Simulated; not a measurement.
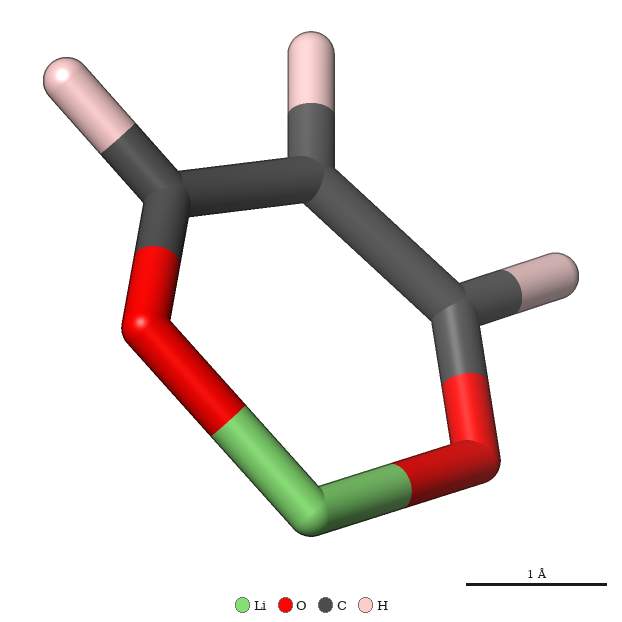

The picture shows the input geometry.

Input file:

```yaml
crystal:
  periodic: [false, false, false]
  atoms:
    - {symbol: Li, position_ang: [0.061603, 0.870910, -1.978474]}
    - {symbol: O, position_ang: [1.132307, -0.422676, -1.383135]}
    - {symbol: C, position_ang: [0.946463, -0.799990, -0.199625]}
    - {symbol: C, position_ang: [-0.008241, -0.316889, 0.702532]}
    - {symbol: C, position_ang: [-0.932534, 0.693317, 0.412921]}
    - {symbol: O, position_ang: [-1.059785, 1.319061, -0.668689]}
    - {symbol: H, position_ang: [1.604990, -1.599830, 0.176498]}
    - {symbol: H, position_ang: [-0.034064, -0.755208, 1.692143]}
    - {symbol: H, position_ang: [-1.622240, 0.965006, 1.228628]}
basis:
  gaussian: {orbitals: "6-31G*"}
hamiltonian: {xc: {name: PBE}}
md: {timestep: 1 fs, n_steps: 50, ensemble: nvt_langevin, temperature: 1000, initial_velocities: maxwell_boltzmann, friction: 0.01, seed: 661}
```

It was started with:

```sh
dft run in.yaml --threads 2 --pin off --events-out ev --progress --plain --max-ram 32768MiB --backend cpu
```

Output (its end):

```
mean field -7451.09183288 eV, -273.8225743270 hartree, gradient 2.1e-5 eV, S^2 0.000000; 1 other end points of the search recorded, 0 dependent functions left out
the calculation of the forces begins
reference -7451.09188559 eV, -273.8225762638 hartree; 20, 20 occupied and 76, 76 virtual orbitals, 1010 factors
md step    50: t =    50.00 fs  T =   405.7 K  F+E_penalty+E_count = -7451.09183288 eV  E_kin = 0.471995 eV  (54 SCF iters)
Total energy: -7451.09188559 eV, -273.8225762638 hartree
Atom 0 at     0.459587     1.230607    -1.751293 Å, force    -0.113502    -0.611624    -0.002947 eV/Å
Atom 1 at     1.363253    -0.370318    -1.326201 Å, force    -0.791195     0.192247     2.283806 eV/Å
Atom 2 at     1.069200    -0.647701    -0.062694 Å, force    -0.558462     0.791186    -1.896699 eV/Å
Atom 3 at    -0.019354    -0.162463     0.763097 Å, force     2.443437    -1.196225     0.923242 eV/Å
Atom 4 at    -1.033315     0.654970     0.298873 Å, force    -1.282131     0.928995     0.092907 eV/Å
Atom 5 at    -1.136209     1.191385    -0.845197 Å, force     0.535843     0.458741    -1.326996 eV/Å
Atom 6 at     1.710944    -1.416608     0.372765 Å, force     0.298792    -0.267360     0.428214 eV/Å
Atom 7 at     0.098539    -0.428364     1.868813 Å, force    -0.607395     0.172223    -1.399925 eV/Å
Atom 8 at    -1.911412     0.934281     0.906483 Å, force     0.074614    -0.468183     0.898397 eV/Å
Dipole moment:     0.215609     0.433837    -0.073188 e Å
```

The run converged.

Time and hardware: the run behind this (9 atoms in its input) took 83 s (wall time) on 2 threads (processor not recorded). The program was a development build.
